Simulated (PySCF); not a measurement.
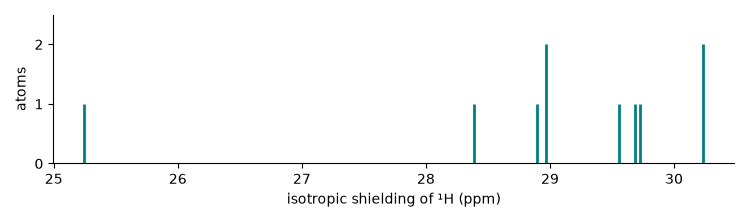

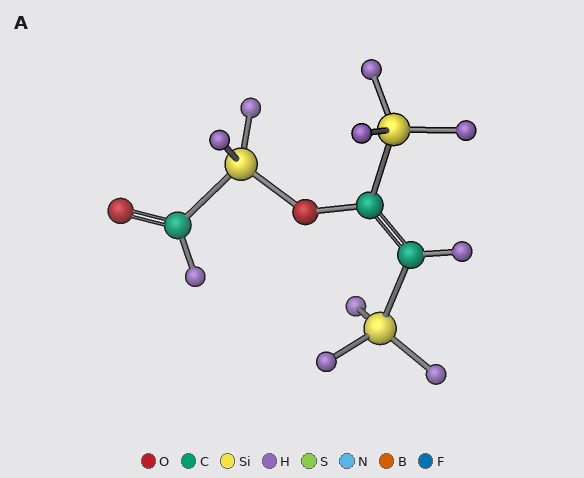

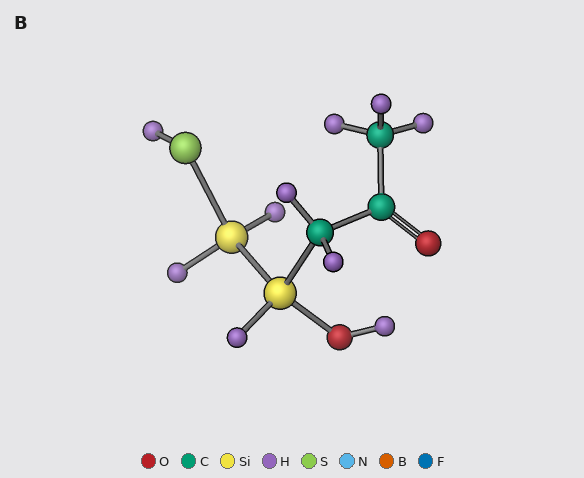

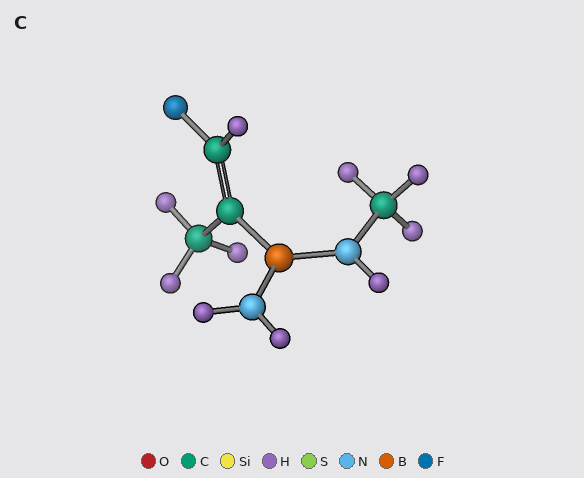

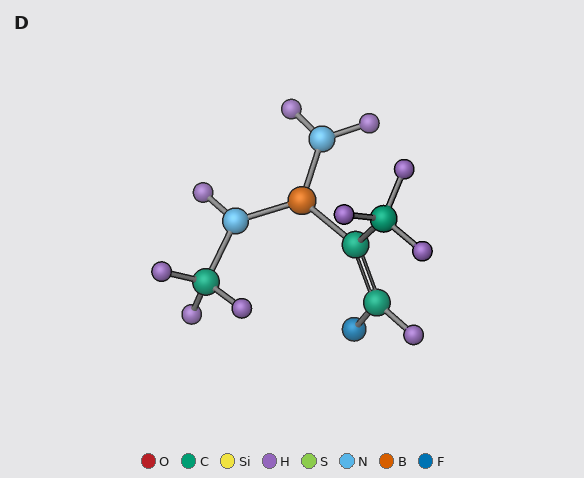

The sticks are computed shieldings of one of the molecules, for one fixed geometry (GFN2-xTB) with near-equal lines merged to their mean. Low shielding means a high chemical shift. Method: GIAO PBE0/pcSseg-1 NMR shielding, non-relativistic, gas phase (PySCF 2.14.0).

> Which molecule gives this pattern?

C, `CNB(N)/C(C)=C/F`. Its 10 H atoms give lines at 25.25, 28.39, 28.90, 28.97 (2 atoms), 29.56, 29.68, 29.73, 30.24 (2 atoms) ppm.

The geometry is semi-empirical. Around B, Si such bond lengths and angles can be off by a tenth of an ångström or more and by several degrees, and values that hang on the shape move with them.

Time and hardware: 4 timed runs behind this (PBE0/pcSseg-1 NMR shielding; inputs of 18 atoms) took 53 to 91 s of wall time each, on one thread of Arm Neoverse N1. The hosts were shared with other jobs, which can slow a run.
